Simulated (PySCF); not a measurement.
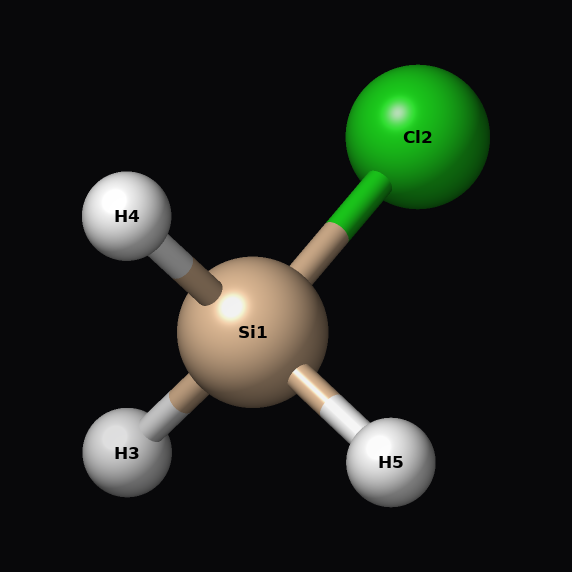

Atoms carry their numbers in the input. The computed structure is the end point of a PBE0-D4/def2-TZVP optimisation. No frequency run is at hand to confirm it as a minimum.

List the bonds and their lengths.

```json
{"bond": "Si1–Cl2", "length (Å)": "2.054"}
{"bond": "Si1–H3", "length (Å)": "1.481"}
{"bond": "Si1–H4", "length (Å)": "1.481"}
{"bond": "Si1–H5", "length (Å)": "1.481"}
```

Timing: the PBE-D4/def2-TZVPP run behind this (5 atoms in its input) took 5 s on 4 threads of Arm Neoverse N1. The host was shared with other jobs.
